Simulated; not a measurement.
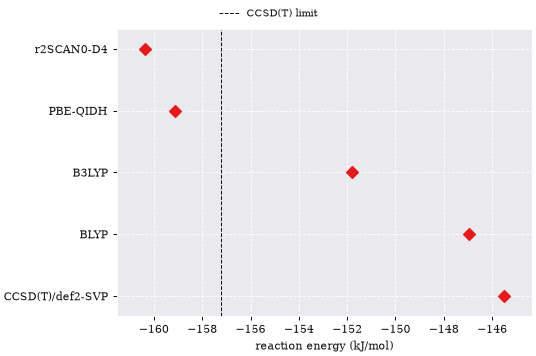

Electronic reaction energy of CH₅AlBF (C[BH][AlH][F]) + H₂Se ([SeH2]) → AlH₂SeF ([F][AlH][SeH]) + CH₅B (BC) (SMILES in brackets) at several levels (functionals in def2-TZVPP unless a basis is named), isolated molecules at PBE0-D4 triple-zeta geometries, minima by their frequencies, no zero-point or thermal terms. The line is frozen-core CCSD(T) at the basis limit (MP2 extrapolated from triple and quadruple zeta, plus CCSD(T) less MP2 in a smaller set). PBE-QIDH holds a correlation term that converges slowly with the basis, so part of the distance to the limit is basis error. No dispersion term is added to PBE-QIDH, B3LYP and BLYP. The distance of CCSD(T)/def2-SVP to the limit includes basis error.

### What do zero-point energy and temperature add?

Zero-point change 6.6 kJ/mol; at 298.15 K and 1 bar the CCSD(T) limit plus thermal terms gives an enthalpy of reaction of −152.7 and a free energy of −152.2 kJ/mol (harmonic PBE0-D4 modes, ideal gas).

### Give the values.

```tsv
level	kJ/mol	less CCSD(T) limit
r2SCAN0-D4	−160.4	−3.1
PBE-QIDH	−159.1	−1.9
B3LYP	−151.8	5.4
BLYP	−147.0	10.3
CCSD(T)/def2-SVP	−145.5	11.7
CCSD(T) limit	−157.2	0.0
```

Known limits of this run: no scalar relativity up to krypton; outer-core shells are correlated without core-valence functions, which makes the correlated values less sure; one conformer of each flexible molecule.
